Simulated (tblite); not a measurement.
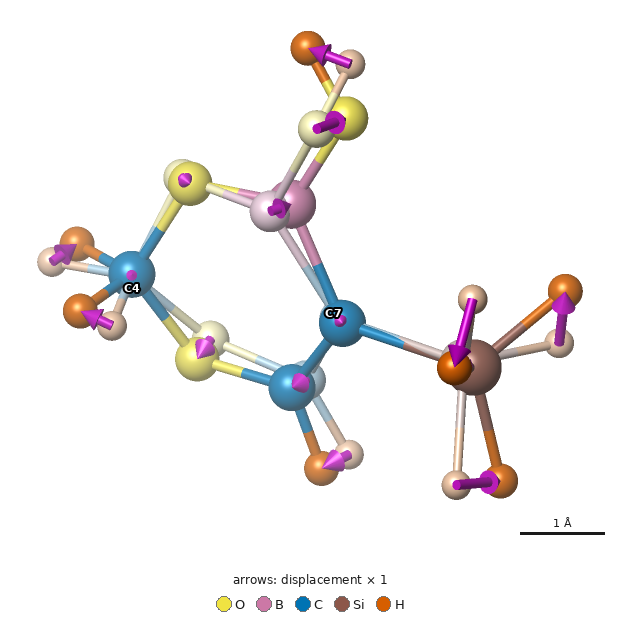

This is a relaxation of C$_{3}$H$_{7}$BO$_{3}$Si. The starting structure is drawn faded, the final one solid; purple arrows show the displacements, at their true length. The two geometries are superimposed by the best rigid fit.

A ball-and-stick model, seen at a tilt.

The calculation used GFN2-xTB geometry optimisation, gas phase (tblite). 

Describe the change and its energy.

Answer. Over 122 geometry steps the energy falls by 139.5 kJ/mol. The largest move after the best rigid fit is that of an H atom, 0.89 Å. Largest moves by element: H 0.89 Å, O 0.65 Å, B 0.32 Å, C 0.32 Å, Si 0.13 Å. Near-neighbour distances that change, for instance: B–O 1.465 → 1.344 Å, B–O 1.465 → 1.383 Å, C–O 1.399 → 1.364 Å, H–O 0.990 → 0.958 Å. Among the angles between lasting bonds that change: O–C–H 123.0° → 110.0°, B–O–C 106.9° → 117.9°, O–C–C 114.5° → 124.8°. Among other motions, torsion angles change about B–O by about 70°, C–Si by about 50°, C–O by about 35°.

Time and hardware: the GFN2-xTB geometry optimisation behind this (15 atoms in its input) needed 1.2 s (wall time) on one thread of Arm Neoverse N1, with a peak memory of 0.18 GiB. The host was shared with other jobs.
